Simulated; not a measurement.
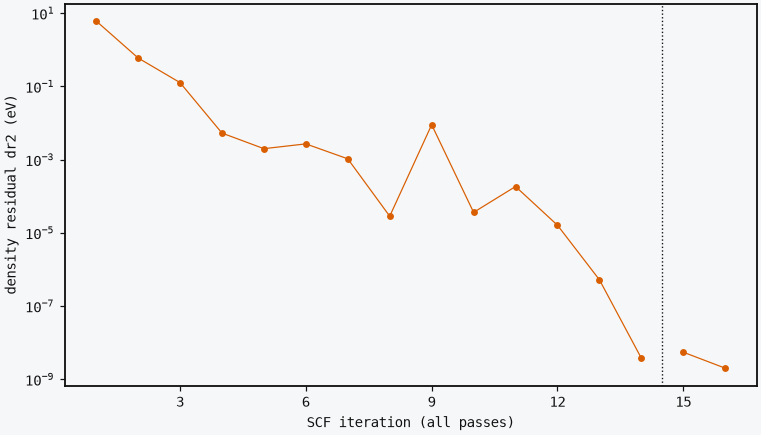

The plot shows the SCF iterations of a calculation: density residual dr2. The dotted line parts a first SCF on fewer bands from the closing SCF on all bands, which starts from the first one's density.

EuF₂ (Fm-3m, 3 atoms in the cell); DFT PBE+U, scalar-relativistic, plane waves, PAW; cutoff 420 eV, 8×8×8 k-mesh, Gaussian smearing of 0.05 eV, non-collinear spins, U = 4 eV on Eu f.

Question: Did the calculation converge?

Answer: The run converged; it took 16 iterations in all. There are 2 passes, of 14 and 2 iterations. In pass 1 (steps counted along the axis), the residual falls unevenly and jumps up by a factor of two or more twice on the way down, most sharply at step 9 (by a factor of about 300). The program keeps the magnetisation out of the quasi-Newton mixer until iteration 7 and then restarts the mixer with it.

Run time: the PBE+U single point behind this (3 atoms in its input) took 89 s of wall time on 4 threads of AMD EPYC 9R45 (Zen 5), with a peak memory of 3.2 GiB. The host was shared, so the time is rough. The program was a development build.
